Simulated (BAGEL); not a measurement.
**SiH2OF2 (SMILES O[SiH](F)F): levels of theory compared**

We compute a comparison of 4 runs (B3LYP/6-31G*, B3LYP/6-311+G**, PBE0/6-311+G**, RI-MP2/6-311+G**) of SiH2OF2. 

The results are computed with BAGEL 1.2.2.

## 1. Starting point

The species is SiH2OF2 (6 atoms), meant as a singlet with charge 0. SMILES: `O[SiH](F)F`. The coordinates come from a PBE0-D4/def2-TZVP relaxation. This is one conformer, not always the lowest.

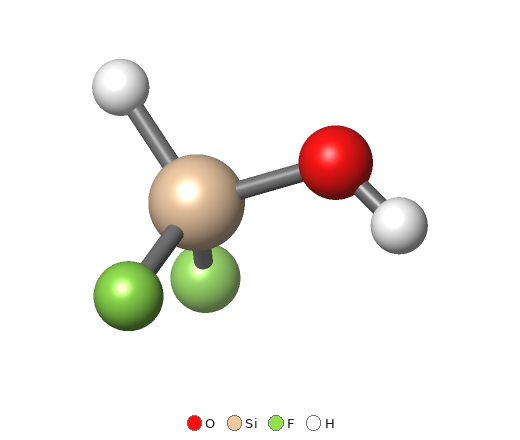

Viewed from a chosen angle; oxygen red, silicon light orange, fluorine green, hydrogen white.

## 2. The energy at B3LYP/6-31G(d) (density fitting with qzvpp-jkfit, spherical functions) (run 1)

The input, dft.json:

```json
{ "bagel" : [

{
  "title" : "molecule",
  "basis" : "6-31gs.json",
  "df_basis" : "qzvpp-jkfit",
  "angstrom" : true,
  "geometry" : [
    { "atom" : "O", "xyz" : [    0.027700,    1.137900,   -0.556400 ] },
    { "atom" : "Si", "xyz" : [    0.121400,   -0.236200,    0.285200 ] },
    { "atom" : "F", "xyz" : [    0.731800,   -1.405100,   -0.592400 ] },
    { "atom" : "F", "xyz" : [   -1.315500,   -0.739700,    0.722100 ] },
    { "atom" : "H", "xyz" : [   -0.477400,    1.183000,   -1.369500 ] },
    { "atom" : "H", "xyz" : [    0.954100,   -0.003800,    1.464900 ] }
  ]
},
{ "title" : "ks", "xc_func" : "b3lyp" },
{ "title" : "print", "file" : "orbitals.molden", "orbitals" : true }

]}
```

The basis set 6-31G* is read from a file made from the Basis Set Exchange's data (not shown).

On the command line:

```sh
$ BAGEL_NUM_THREADS=1 BAGEL dft.json > dft.out
```

Output:

```text
* using 1 threads per process

  ===============================================================
  ===============================================================

  *** Geometry ***

  { "atom" : "O", "xyz" : [      0.052345,      2.150319,     -1.051444 ] },
  { "atom" : "Si", "xyz" : [      0.229413,     -0.446353,      0.538950 ] },
  { "atom" : "F", "xyz" : [      1.382902,     -2.655254,     -1.119474 ] },
  { "atom" : "F", "xyz" : [     -2.485935,     -1.397830,      1.364571 ] },
  { "atom" : "H", "xyz" : [     -0.902155,      2.235546,     -2.587980 ] },
  { "atom" : "H", "xyz" : [      1.802988,     -0.007181,      2.768260 ] },

  Number of auxiliary basis functions:      395

  Since a DF basis is specified, we compute 2- and 3-index integrals:
    o Being stored without compression. Storage requirement is 0.013 GB

  Number of basis functions:       64
  Number of electrons      :       42

    * METHOD: MOLECULE                             0.19

  *** Kohn-Sham DFT ***

    * Removing 9974 points whose weight is below 1.00e-10
    * Grid points: 79462

  === Nuclear Repulsion ===
   188.4139496484

       - DIIS with orbital gradients will be used.

  === KS iteration (b3lyp / 6-31gs.json) ===
      0       -540.71058017          0.14633315           0.29
      1       -501.61473867          0.18828477           0.27
      2       -514.25905209          0.18480727           0.32
      3       -563.81370663          0.07508651           0.27
      4       -564.55558604          0.06465078           0.28
      5       -565.63595041          0.02030352           0.28
      6       -565.69791943          0.01522050           0.28
      7       -565.74470371          0.00739211           0.29
      8       -565.75801901          0.00328781           0.27
      9       -565.76089995          0.00020853           0.28
     10       -565.76091119          0.00002897           0.29
     11       -565.76091137          0.00001123           0.28
     12       -565.76091140          0.00000623           0.28
     13       -565.76091141          0.00000076           0.27
     14       -565.76091141          0.00000045           0.27
     15       -565.76091141          0.00000005           0.34
     16       -565.76091141          0.00000001           0.27
     17       -565.76091141          0.00000000           0.27
    * SCF iteration converged.

    * Permanent dipole moment:
           (    0.104331,    -0.329735,     0.332105) a.u.

    * METHOD: KS                                   5.58

    * METHOD: PRINT                                0.01

  ===============================================================
```

It took 6 s on 1 thread of Intel Xeon Platinum 8259CL at 2.50GHz (Skylake/Cascade Lake), shared host; peak memory 0.27 GiB.

## 3. The energy at B3LYP/6-311+G(d,p) (density fitting with qzvpp-jkfit) (run 2)

The input, dft.json:

```json
{ "bagel": [

{
  "title": "molecule",
  "basis": "6-311+gss.json",
  "df_basis": "qzvpp-jkfit",
  "angstrom": "true",
  "geometry": [
    { "atom": "O", "xyz": [    0.027700,    1.137900,   -0.556400 ] },
    { "atom": "Si", "xyz": [    0.121400,   -0.236200,    0.285200 ] },
    { "atom": "F", "xyz": [    0.731800,   -1.405100,   -0.592400 ] },
    { "atom": "F", "xyz": [   -1.315500,   -0.739700,    0.722100 ] },
    { "atom": "H", "xyz": [   -0.477400,    1.183000,   -1.369500 ] },
    { "atom": "H", "xyz": [    0.954100,   -0.003800,    1.464900 ] }
  ]
},
{ "title": "ks", "xc_func": "b3lyp" },
{ "title": "print", "file": "orbitals.molden", "orbitals": "true" }

]}
```

The basis set 6-311+G** is read from a file made from the Basis Set Exchange's data (not shown).

On the command line:

```sh
$ BAGEL_NUM_THREADS=1 BAGEL dft.json > dft.out
```

Output:

```text
* using 1 threads per process

  ===============================================================
  ===============================================================

  *** Geometry ***

  { "atom" : "O", "xyz" : [      0.052345,      2.150319,     -1.051444 ] },
  { "atom" : "Si", "xyz" : [      0.229413,     -0.446353,      0.538950 ] },
  { "atom" : "F", "xyz" : [      1.382902,     -2.655254,     -1.119474 ] },
  { "atom" : "F", "xyz" : [     -2.485935,     -1.397830,      1.364571 ] },
  { "atom" : "H", "xyz" : [     -0.902155,      2.235546,     -2.587980 ] },
  { "atom" : "H", "xyz" : [      1.802988,     -0.007181,      2.768260 ] },

  Number of auxiliary basis functions:      395

  Since a DF basis is specified, we compute 2- and 3-index integrals:
    o Being stored without compression. Storage requirement is 0.037 GB

  Number of basis functions:      108
  Number of electrons      :       42

    * METHOD: MOLECULE                             0.25

  *** Kohn-Sham DFT ***

    * Removing 9974 points whose weight is below 1.00e-10
    * Grid points: 79462

  === Nuclear Repulsion ===
   188.4139496484

       - DIIS with orbital gradients will be used.

  === KS iteration (b3lyp / 6-311+gss.json) ===
      0       -464.01403930          0.32693200           0.62
      1       -370.55884254          0.22186600           0.48
      2       -493.73774355          0.26495496           0.43
      3       -532.40895230          0.16001648           0.43
      4       -561.68202643          0.09540139           0.45
      5       -555.51552935          0.11773560           0.43
      6       -560.64251086          0.11235698           0.44
      7       -533.15484160          0.15529499           0.44
      8       -564.89370692          0.05037364           0.43
      9       -565.80334936          0.01354699           0.43
     10       -565.88013745          0.00747805           0.44
     11       -565.89160852          0.00437918           0.43
     12       -565.89632005          0.00204736           0.43
     13       -565.89770691          0.00019958           0.43
     14       -565.89771973          0.00003848           0.44
     15       -565.89772030          0.00000327           0.44
     16       -565.89772031          0.00000139           0.52
     17       -565.89772031          0.00000047           0.44
     18       -565.89772031          0.00000034           0.43
     19       -565.89772031          0.00000006           0.45
     20       -565.89772031          0.00000003           0.44
     21       -565.89772031          0.00000001           0.43
     22       -565.89772031          0.00000000           0.43
    * SCF iteration converged.

    * Permanent dipole moment:
           (    0.037595,    -0.383472,     0.255336) a.u.

    * METHOD: KS                                  11.01

    * METHOD: PRINT                                0.02

  ===============================================================
```

It took 12 s on 1 thread of Intel Xeon Platinum 8259CL at 2.50GHz (Skylake/Cascade Lake), shared host; peak memory 0.4 GiB.

Run 3 isn't shown in full; the table further down has it.

## 4. A single-point energy at RI-MP2/6-311+G(d,p) (density fitting with qzvpp-jkfit) (run 4)

The input, input.json:

```json
{ "bagel" : [

{
  "title" : "molecule",
  "basis" : "6-311+gss.json",
  "df_basis" : "qzvpp-jkfit",
  "angstrom" : "true",
  "geometry" : [
    { "atom" : "O", "xyz" : [    0.027700,    1.137900,   -0.556400 ] },
    { "atom" : "Si", "xyz" : [    0.121400,   -0.236200,    0.285200 ] },
    { "atom" : "F", "xyz" : [    0.731800,   -1.405100,   -0.592400 ] },
    { "atom" : "F", "xyz" : [   -1.315500,   -0.739700,    0.722100 ] },
    { "atom" : "H", "xyz" : [   -0.477400,    1.183000,   -1.369500 ] },
    { "atom" : "H", "xyz" : [    0.954100,   -0.003800,    1.464900 ] }
  ]
},
{
  "title" : "hf"
},
{
  "title" : "mp2",
  "ncore" : 8
}

]}
```

The basis set 6-311+G** is read from a file made from the Basis Set Exchange's data (not shown).

On the command line:

```sh
$ BAGEL_NUM_THREADS=1 BAGEL input.json > input.out
```

Output:

```text
* using 1 threads per process

  ===============================================================
  ===============================================================

  *** Geometry ***

  { "atom" : "O", "xyz" : [      0.052345,      2.150319,     -1.051444 ] },
  { "atom" : "Si", "xyz" : [      0.229413,     -0.446353,      0.538950 ] },
  { "atom" : "F", "xyz" : [      1.382902,     -2.655254,     -1.119474 ] },
  { "atom" : "F", "xyz" : [     -2.485935,     -1.397830,      1.364571 ] },
  { "atom" : "H", "xyz" : [     -0.902155,      2.235546,     -2.587980 ] },
  { "atom" : "H", "xyz" : [      1.802988,     -0.007181,      2.768260 ] },

  Number of auxiliary basis functions:      395

  Since a DF basis is specified, we compute 2- and 3-index integrals:
    o Being stored without compression. Storage requirement is 0.037 GB

  Number of basis functions:      108
  Number of electrons      :       42

    * METHOD: MOLECULE                             0.31

  *** RHF ***

  === Nuclear Repulsion ===
   188.4139496484

      * DIIS with orbital gradients will be used.

  === RHF iteration (6-311+gss.json) ===
      0       -563.63298034          0.03714342           0.08
      1       -563.91595585          0.02569725           0.08
      2       -564.10955454          0.00142359           0.07
      3       -564.11100185          0.00020853           0.07
      4       -564.11103646          0.00006381           0.07
      5       -564.11103966          0.00001529           0.08
      6       -564.11103985          0.00000470           0.07
      7       -564.11103986          0.00000171           0.07
      8       -564.11103987          0.00000026           0.07
      9       -564.11103987          0.00000008           0.08
     10       -564.11103987          0.00000003           0.08
     11       -564.11103987          0.00000001           0.08
    * SCF iteration converged.

    * Permanent dipole moment:
           (    0.024524,    -0.404048,     0.245579) a.u.

    * METHOD: HF                                   1.10

  *** RHF ***

  === Nuclear Repulsion ===
   188.4139496484

      * DIIS with orbital gradients will be used.

  === RHF iteration (6-311+gss.json) ===
      0       -564.11103987          0.00000000           0.07
    * SCF iteration converged.

    * Permanent dipole moment:
           (    0.024525,    -0.404048,     0.245579) a.u.

  === DF-MP2 calculation ===

    * freezing 8 orbitals
    * 3-index integral transformation done
    * assembly done

      MP2 correlation energy:   -0.7128318621      0.06

      MP2 total energy:       -564.8238717277

    * METHOD: MP2                                  0.23

  ===============================================================
```

Wall time 1.9 s (1 thread of Intel Xeon Platinum 8259CL at 2.50GHz (Skylake/Cascade Lake), shared host); peak memory 0.12 GiB.

## 5. All runs side by side

```csv
run,level,frozen core orbitals,energy (Eh),dipole moment (D),HOMO energy (eV),LUMO energy (eV),wall time
1,"B3LYP/6-31G* (density fitting with qzvpp-jkfit, spherical functions)",–,-565.760911,1.22,-9.64,0.95,6 s
2,B3LYP/6-311+G** (density fitting with qzvpp-jkfit),–,-565.897720,1.17,-10.20,-0.53,12 s
3,PBE0/6-311+G** (density fitting with qzvpp-jkfit),–,-565.478657,1.19,-10.50,-0.19,11 s
4,RI-MP2/6-311+G** (density fitting with qzvpp-jkfit),8,-564.823872,–,–,–,1.9 s
```

## 6. Outcome

| quantity | value |
| --- | --- |
| run 4: total energy | -564.82387 Eh |
| run 4: correlation energy (8 core orbitals frozen) | -712.8 mEh |

**Reading.** Over runs 1, 2, 3 the dipole moment (its size) runs from 1.17 D (B3LYP/6-311+G**) to 1.22 D (B3LYP/6-31G*). Over runs 1, 2, 3 the HOMO–LUMO gap runs from 9.67 eV (B3LYP/6-311+G**) to 10.59 eV (B3LYP/6-31G*). Totals of different functionals can't be ranked against each other. All runs together took 31 s, the longest 12 s.
